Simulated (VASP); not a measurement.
# The band structure of Al(100), strained

Al(100), strained as a slab 6 Å thick, a = 3.988 Å in the plane. These bands were computed with PBE in VASP (a plane-wave cutoff of 300 eV and 8 × 8 × 1 k-points). Dots are the computed points. Zero is the Fermi level.

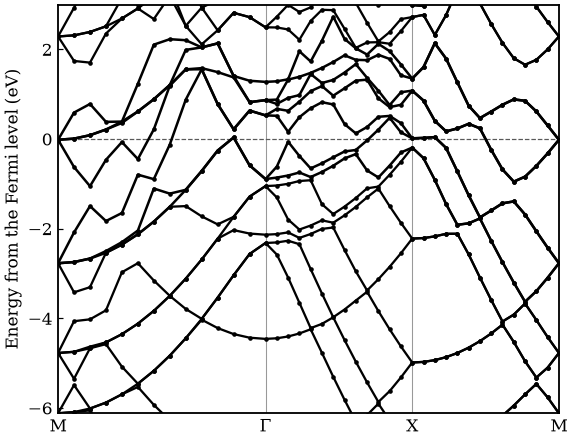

There is no gap: seven bands pass through the Fermi level on the path. The lowest of them runs from −3.63 eV between M and X (about 23 % of the way from M) to 0.04 eV between Γ and M (about 15 % of the way from Γ). Another, higher up, runs from −2.77 eV at M to 0.47 eV between X and Γ (about 15 % of the way from X).

The run (VASP, SCF, bands and DOS, PBE, Al, 8 atoms, k-mesh 8×8×1, cutoff 300 eV) took 23 s on 4 MPI ranks of Intel Xeon 6975P-C (Granite Rapids), shared host.
